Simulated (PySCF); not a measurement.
C₄H₅B, SMILES BC(=C)C#C, geometry in Å:

```xyz
10

B     -1.0147     1.2270     0.3823
C     -0.2629    -0.0874     0.0330
C     -0.9363    -1.2624     0.1101
C      1.1152    -0.0580    -0.3509
C      2.2840    -0.0004    -0.6729
H     -2.1852     1.1592     0.6780
H     -0.4526     2.2941     0.3680
H     -1.9899    -1.2713     0.4010
H     -0.4634    -2.2253    -0.1098
H      3.3188     0.0513    -0.9566
```

Simulated rotational absorption lines between 2 and 8 GHz at 10 K: rigid rotor with the equilibrium constants and dipole of one optimised conformer (PBE0-D3(BJ)/def2-SVP, PySCF), commonest isotopes; no centrifugal distortion, hyperfine structure, internal rotation or nuclear-spin weights; lines within 1 MHz of each other are summed.

### What are the rotational constants, and what kind of rotor is it?

Rotational constants A, B, C = 10.23, 3.977, 2.864 GHz; Ray's κ = −0.70, an asymmetric top on the prolate side.

### Which dipole components drive the lines?

|μa|, |μb|, |μc| = 0.18, 1.16, 0.00 D; b-type lines carry 98 % of the intensity in this range.

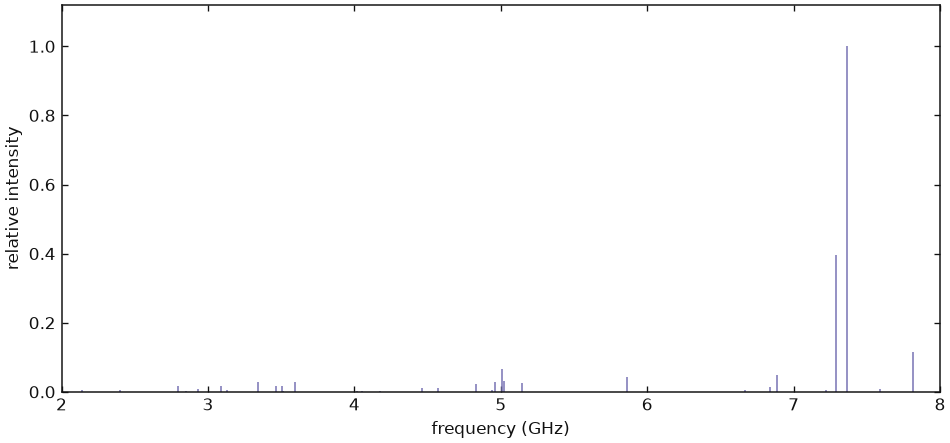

Caveats: coarse grid, loose stop and no frequency check, small forces are noise and the end may be a saddle.

Cost: the PBE0-D3(BJ)/def2-SVP geometry optimisation behind this (10 atoms in its input) took 14 s of wall time on one thread of Arm Neoverse V1, with a peak memory of 0.39 GiB. The host was shared, so the time is rough.
